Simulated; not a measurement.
# Electrostatic potential of H/Pt(100)

A slab of H/Pt(100) between vacuum on both sides (PBE, 12 × 12 k-points in the plane). The curve is the electrostatic potential energy of an electron, averaged over planes parallel to the surface; zero is the Fermi level.

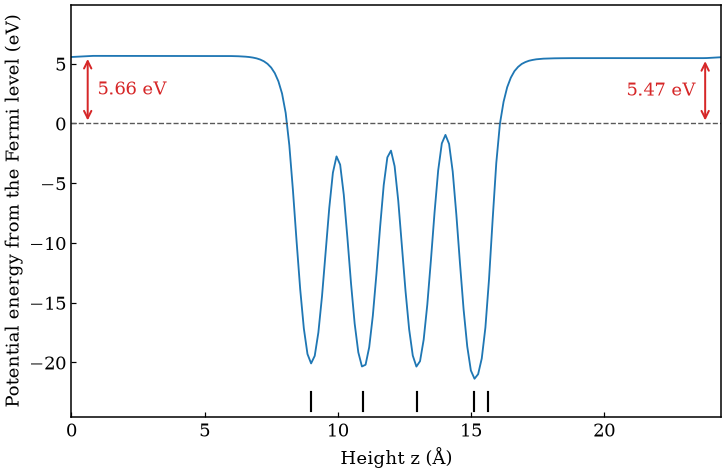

Away from the slab the potential is flat, and its height above the Fermi level is the work function: 5.47 eV on the upper face and 5.66 eV on the lower one. The difference of 0.19 eV is the step that the slab's dipole makes between its two sides. The ticks at the foot mark the five atomic layers, the adsorbate among them, 6.6 Å from the first to the last. There is one H atom to 7.7 Å² of surface. H sits on the upper face alone, in hollows; whether it would rather sit elsewhere isn't told here. The lower face is bare. Near the atoms the curve depends on how their cores are smoothed; only its flat parts count here. With so few layers the work function can still change by about a tenth of an eV as the slab grows.

Unless a measurement is named, the values are calculated.

The run (relaxation of atoms, PBE, HPt4, 5 atoms, k-mesh 12×12×1, cutoff 420 eV) took 30 s on 4 threads of Arm Neoverse V1, shared host.
